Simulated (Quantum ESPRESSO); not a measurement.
# Band structure of Ti₂CO₂

A single layer of Ti₂CO₂ with a hexagonal cell, 4.4 Å from its lowest to its highest nuclei; a = 3.029 Å in the plane. The bands below were calculated in Quantum ESPRESSO with the PBE functional (a plane-wave cutoff of 1034 eV). Dots are the computed points. Zero is the top of the valence band.

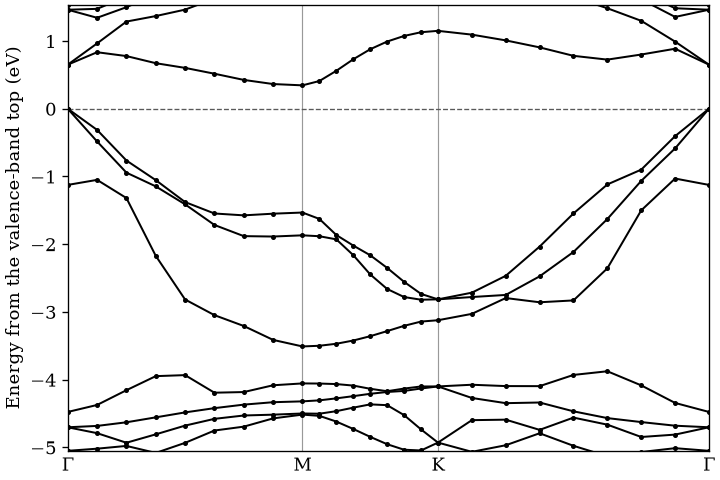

Along this path the valence-band top lies at Γ and the conduction-band bottom at M. That makes an indirect gap of 0.34 eV. Vertical transitions start at 0.65 eV, at Γ. The uppermost set of filled bands, three in number, spans 3.5 eV on these lines. PBE as a rule gives too small a gap, so the measured one is probably larger.

| point | highest filled (eV) | lowest empty (eV) | difference (eV) |
| --- | --- | --- | --- |
| Γ | 0.00 | 0.65 | 0.65 |
| M | −1.53 | 0.34 | 1.88 |
| K | −2.81 | 1.15 | 3.96 |

Wall times in the study that this comes from, which may hold more runs than are used here (Quantum ESPRESSO's pw.x, PBE, Ti2CO2, 5 atoms, cutoff 76 Ry), all on 8 MPI ranks of Intel Xeon at 2.60GHz (Ice Lake), shared host:

| run | k-mesh | wall time |
| --- | --- | --- |
| SCF | 12×12×1 | 23 s |
| bands at fixed density | – | 5.6 s |

Each time is that of one step. Some steps read the files of earlier runs, which need not all be listed here.

[This study's Quantum ESPRESSO runs used version 7.5.]
